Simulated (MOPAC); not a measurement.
**C5H12Mg (MgMe(nBu)) at AM1 (COSMO chloroform)**

What is the energy difference between two shapes of C5H12Mg (MgMe(nBu)) at AM1 (COSMO chloroform)? 

Program for the calculation: MOPAC 23.2.5.

3 further runs of the same task are left out: 3 set aside as unsound or not needed.

## 1. The system as given

C5H12Mg has 18 atoms, charge 0, and is taken as a singlet. As SMILES, `CCC[CH2][Mg][CH3]`. The shape comes from GFN1-xTB, which is rough for such elements, and wasn't checked as a minimum. This is one conformer, not always the lowest.

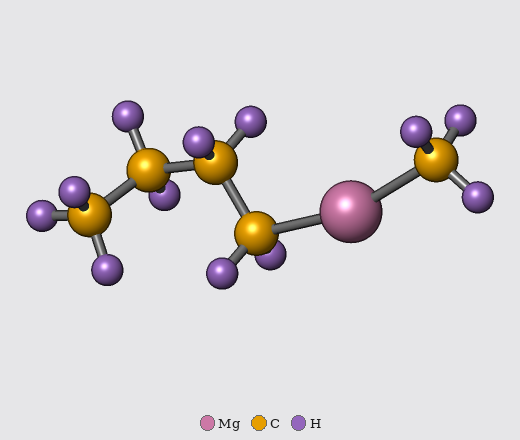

The structure, seen from a chosen angle (magnesium pink, carbon amber, hydrogen purple).

## 2. Energy and gradient at AM1 (COSMO chloroform)

The input, calc.mop:

```
NOMM EPS=4.71 GRADIENTS 1SCF AM1 THREADS=1 AUX(PRECISION=6)
MgMe(nBu)

Mg    -0.841070 1     0.643030 1     2.044860 1
C     -0.561300 1     0.299710 1     4.110040 1
H      0.482320 1     0.461460 1     4.384880 1
H     -0.819920 1    -0.736850 1     4.337110 1
H     -1.181370 1     0.949750 1     4.727480 1
C     -0.797210 1     0.484390 1    -0.082790 1
C      0.261820 1    -0.560490 1    -0.443050 1
C      0.318600 1    -0.840800 1    -1.955400 1
C      0.872520 1     0.339410 1    -2.752200 1
H     -1.770910 1     0.162570 1    -0.469990 1
H     -0.555780 1     1.440150 1    -0.558500 1
H      1.255270 1    -0.229600 1    -0.108080 1
H      0.039340 1    -1.510240 1     0.064970 1
H      0.952120 1    -1.717660 1    -2.126420 1
H     -0.688320 1    -1.080960 1    -2.311990 1
H      0.955280 1     0.072780 1    -3.805950 1
H      0.216290 1     1.205740 1    -2.668210 1
H      1.862320 1     0.617620 1    -2.386760 1
```

Launch:

```sh
$ mopac calc.mop
```

calc.out:

```text
MOPAC v23.2.5
AM1 CALCULATION RESULTS
[...]
           Empirical Formula: C5 H12 Mg  =    18 atoms
      MOLECULAR POINT GROUP   :   C1
[...]
     SCF FIELD WAS ACHIEVED
[...]
          FINAL HEAT OF FORMATION =        -13.03600 KCAL/MOL =     -54.54260 KJ/MOL
          VAN DER WAALS AREA      =        167.35 SQUARE ANGSTROMS
          DIELECTRIC ENERGY       =         -0.21409 EV
          COSMO AREA              =        167.35 SQUARE ANGSTROMS
          COSMO VOLUME            =        152.97 CUBIC ANGSTROMS
          GRADIENT NORM           =         98.72459          =       23.26961 PER ATOM
          IONIZATION POTENTIAL    =          9.037653 EV
          HOMO LUMO ENERGIES (EV) =         -9.038  1.147
          NO. OF FILLED LEVELS    =         17
          MOLECULAR WEIGHT        =         96.4548         POINT GROUP:  C1
[...]
                             CARTESIAN COORDINATES
   1   Mg       -0.841070000     0.643030000     2.044860000
   2    C       -0.561300000     0.299710000     4.110040000
   3    H        0.482320000     0.461460000     4.384880000
   4    H       -0.819920000    -0.736850000     4.337110000
   5    H       -1.181370000     0.949750000     4.727480000
   6    C       -0.797210000     0.484390000    -0.082790000
   7    C        0.261820000    -0.560490000    -0.443050000
   8    C        0.318600000    -0.840800000    -1.955400000
   9    C        0.872520000     0.339410000    -2.752200000
  10    H       -1.770910000     0.162570000    -0.469990000
  11    H       -0.555780000     1.440150000    -0.558500000
  12    H        1.255270000    -0.229600000    -0.108080000
  13    H        0.039340000    -1.510240000     0.064970000
[...]
              NET ATOMIC CHARGES AND DIPOLE CONTRIBUTIONS
  ATOM NO.   TYPE          CHARGE      No. of ELECS.   s-Pop       p-Pop
    1         Mg           0.641755        1.3582     0.72946     0.62878
    2          C          -0.475422        4.4754     1.23619     3.23923
    3          H           0.053877        0.9461     0.94612
    4          H           0.054009        0.9460     0.94599
    5          H           0.051624        0.9484     0.94838
    6          C          -0.412987        4.4130     1.24508     3.16791
    7          C          -0.123940        4.1239     1.21161     2.91233
    8          C          -0.166804        4.1668     1.21867     2.94813
    9          C          -0.208145        4.2081     1.21637     2.99177
   10          H           0.054727        0.9453     0.94527
   11          H           0.057322        0.9427     0.94268
   12          H           0.064606        0.9354     0.93539
[...]
 DIPOLE           X         Y         Z       TOTAL
 POINT-CHG.    -0.558     0.798     0.393     1.050
 HYBRID        -0.245     0.355    -0.060     0.436
 SUM           -0.803     1.153     0.333     1.444
[...]
 * JOB ENDED NORMALLY *
[...]
```

Wall time 0.04 s (1 thread of Arm Neoverse N1, shared host).

## 3. The distorted shape at the same level

The input, job.mop:

```
AM1 EPS=4.71 NOMM 1SCF GRADIENTS SINGLET AUX(PRECISION=6) T=10M THREADS=1
MgMe(nBu)

Mg    -0.855660 1     0.628762 1     2.010597 1
C     -0.541036 1     0.308840 1     4.119079 1
H      0.471848 1     0.432602 1     4.356877 1
H     -0.802268 1    -0.756070 1     4.324216 1
H     -1.204874 1     0.938097 1     4.709859 1
C     -0.778627 1     0.482519 1    -0.090411 1
C      0.293710 1    -0.569220 1    -0.441860 1
C      0.300381 1    -0.865382 1    -1.944640 1
C      0.887311 1     0.331999 1    -2.783960 1
H     -1.802425 1     0.166667 1    -0.495941 1
H     -0.553899 1     1.431696 1    -0.557092 1
H      1.239468 1    -0.243304 1    -0.088444 1
H      0.037209 1    -1.484412 1     0.058139 1
H      1.005908 1    -1.696783 1    -2.116512 1
H     -0.710944 1    -1.097002 1    -2.332098 1
H      0.951971 1     0.094357 1    -3.822671 1
H      0.239403 1     1.227214 1    -2.639732 1
H      1.841459 1     0.610653 1    -2.407209 1
```

Launch:

```sh
$ mopac job.mop
```

job.out, cut to the lines that bear on the results:

```text
MOPAC v23.2.5
AM1 CALCULATION RESULTS
[...]
           Empirical Formula: C5 H12 Mg  =    18 atoms
      MOLECULAR POINT GROUP   :   C1
[...]
     SCF FIELD WAS ACHIEVED
[...]
          FINAL HEAT OF FORMATION =         -5.27223 KCAL/MOL =     -22.05901 KJ/MOL
          VAN DER WAALS AREA      =        167.18 SQUARE ANGSTROMS
          DIELECTRIC ENERGY       =         -0.21542 EV
          COSMO AREA              =        167.18 SQUARE ANGSTROMS
          COSMO VOLUME            =        153.56 CUBIC ANGSTROMS
          GRADIENT NORM           =        187.43671          =       44.17926 PER ATOM
          IONIZATION POTENTIAL    =          9.068695 EV
          HOMO LUMO ENERGIES (EV) =         -9.069  1.117
          NO. OF FILLED LEVELS    =         17
          MOLECULAR WEIGHT        =         96.4548         POINT GROUP:  C1
[...]
                             CARTESIAN COORDINATES
   1   Mg       -0.855660000     0.628762000     2.010597000
   2    C       -0.541036000     0.308840000     4.119079000
   3    H        0.471848000     0.432602000     4.356877000
[...]
              NET ATOMIC CHARGES AND DIPOLE CONTRIBUTIONS
  ATOM NO.   TYPE          CHARGE      No. of ELECS.   s-Pop       p-Pop
    1         Mg           0.635376        1.3646     0.73613     0.62849
    2          C          -0.477793        4.4778     1.23367     3.24412
    3          H           0.059994        0.9400     0.94001
    4          H           0.048427        0.9516     0.95157
    5          H           0.055851        0.9441     0.94415
    6          C          -0.418866        4.4189     1.25005     3.16881
    7          C          -0.121452        4.1215     1.20206     2.91939
    8          C          -0.164257        4.1643     1.22918     2.93508
    9          C          -0.216646        4.2166     1.22184     2.99481
   10          H           0.051629        0.9484     0.94837
   11          H           0.058520        0.9415     0.94148
   12          H           0.073228        0.9268     0.92677
[...]
 DIPOLE           X         Y         Z       TOTAL
 POINT-CHG.    -0.646     0.679     0.254     0.971
 HYBRID        -0.323     0.352    -0.094     0.486
 SUM           -0.969     1.030     0.160     1.423
[...]
 * JOB ENDED NORMALLY *
[...]
```

It took 0.04 s on 1 thread of Arm Neoverse N1, shared host.

## 4. What came out

At AM1 (COSMO chloroform):

| quantity | value |
| --- | --- |
| first shape: dipole moment | 1.44 D |
| first shape: HOMO energy | -9.04 eV |
| first shape: LUMO energy | 1.15 eV |
| first shape: HOMO–LUMO gap | 10.19 eV |
| first shape: heat of formation at this unrelaxed shape | -13.0 kcal/mol |
| first shape: largest force on an atom | 1.647 eV/Å |
| distorted shape: dipole moment | 1.42 D |
| distorted shape: HOMO energy | -9.07 eV |
| distorted shape: LUMO energy | 1.12 eV |
| distorted shape: HOMO–LUMO gap | 10.19 eV |
| distorted shape: heat of formation at this unrelaxed shape | -5.3 kcal/mol |
| distorted shape: largest force on an atom | 3.705 eV/Å |
| energy change with the atoms displaced | 0.337 eV |

What this shows: With the atoms displaced the energy rises by 0.34 eV (7.8 kcal/mol). The first shape isn't relaxed at this level, so the change isn't measured from a minimum. The largest force (first shape) is 1.65 eV/Å: the shape isn't a stationary point for this species at this level.
